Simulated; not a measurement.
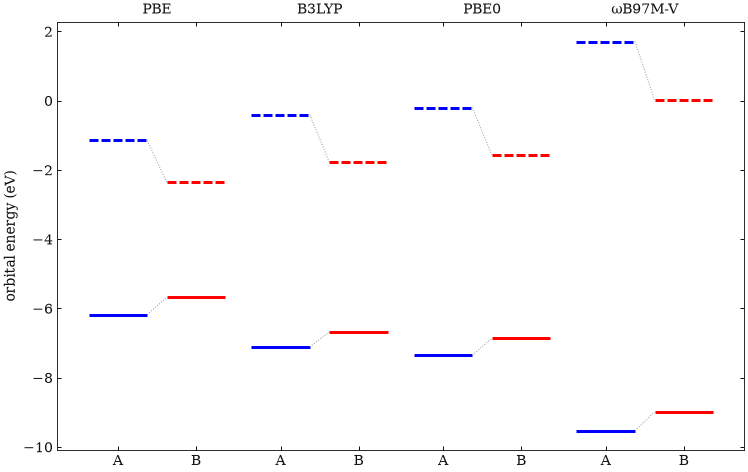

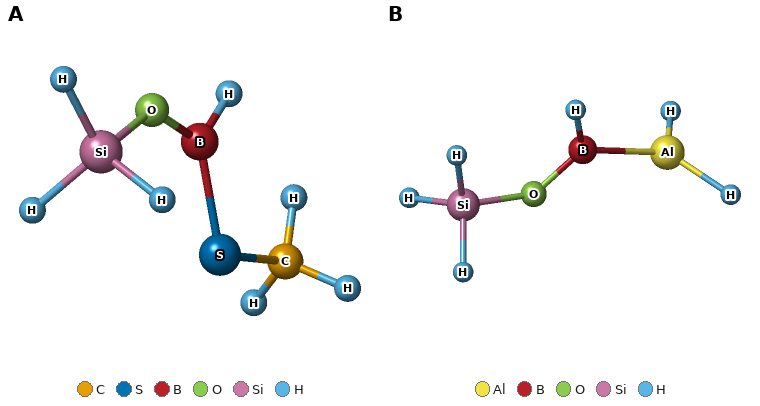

One change: A, CH₇BOSSi (SMILES CSBO[SiH3]), becomes B, AlBSiH₆O (SMILES [AlH2][BH]O[SiH3]). CH₃S (bound through S) on B is replaced by AlH₂. HOMO (solid) and LUMO (dashed) computed in def2-TZVPP at PBE0-D4/def2-TZVP geometries, both minima by their frequencies, gas phase. Empty levels above zero depend strongly on the basis.

**What does the change do to HOMO and LUMO?**

PBE: the HOMO rises by 0.50 eV, the LUMO falls by 1.21 eV, and the separation goes from 5.03 to 3.33 eV. B3LYP: the HOMO rises by 0.44 eV, the LUMO falls by 1.37 eV, and the separation goes from 6.71 to 4.90 eV. PBE0: the HOMO rises by 0.49 eV, the LUMO falls by 1.37 eV, and the separation goes from 7.15 to 5.28 eV. ωB97M-V: the HOMO rises by 0.54 eV, the LUMO falls by 1.69 eV, and the separation goes from 11.24 to 9.01 eV.

**Do the functionals agree on the effect?**

They agree on the direction for both levels; the HOMO shift lies between 0.44 and 0.54 eV and the LUMO shift between −1.69 and −1.21 eV, while the separations themselves differ by up to 6.2 eV between functionals.

Known limits of this run: one conformer of each flexible molecule.
